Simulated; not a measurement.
# honeycomb AlN 5 layers: electron bands

Honeycomb AlN 5 layers, with a = 3.244 Å in the plane. The plot shows bands computed with PBE (a plane-wave cutoff of 420 eV and 18 × 18 × 1 k-points). Zero is the top of the valence band.

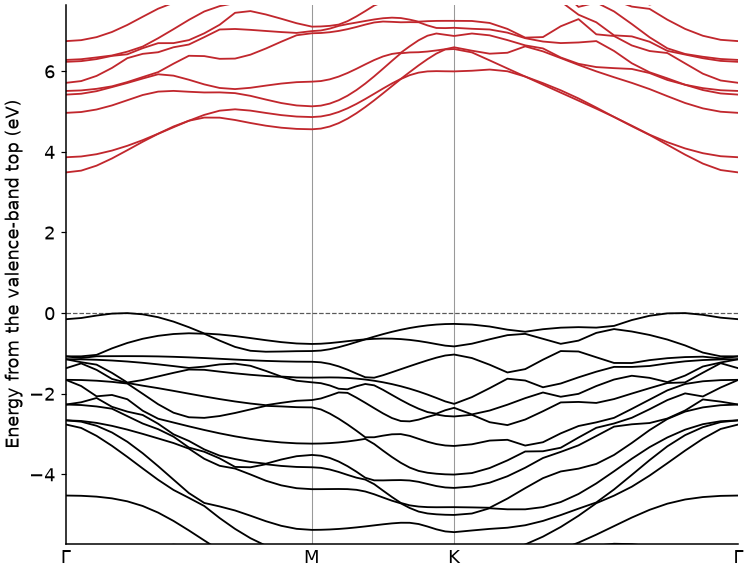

On the lines shown, the highest filled state is between Γ and K (about 19 % of the way from Γ), the lowest empty one at Γ. That makes an indirect gap of 3.49 eV. Vertical transitions start at 3.64 eV, at Γ. PBE as a rule gives too small a gap, so the measured one is probably larger.

| point | highest filled (eV) | lowest empty (eV) | difference (eV) |
| --- | --- | --- | --- |
| Γ | −0.15 | 3.49 | 3.64 |
| M | −0.77 | 4.56 | 5.33 |
| K | −0.27 | 6.00 | 6.27 |

Run time: 31 s on 2 threads of Arm Neoverse V1, shared host (SCF, bands and DOS, PBE-D3(BJ), AlN, 10 atoms, k-mesh 18×18×1, cutoff 420 eV).
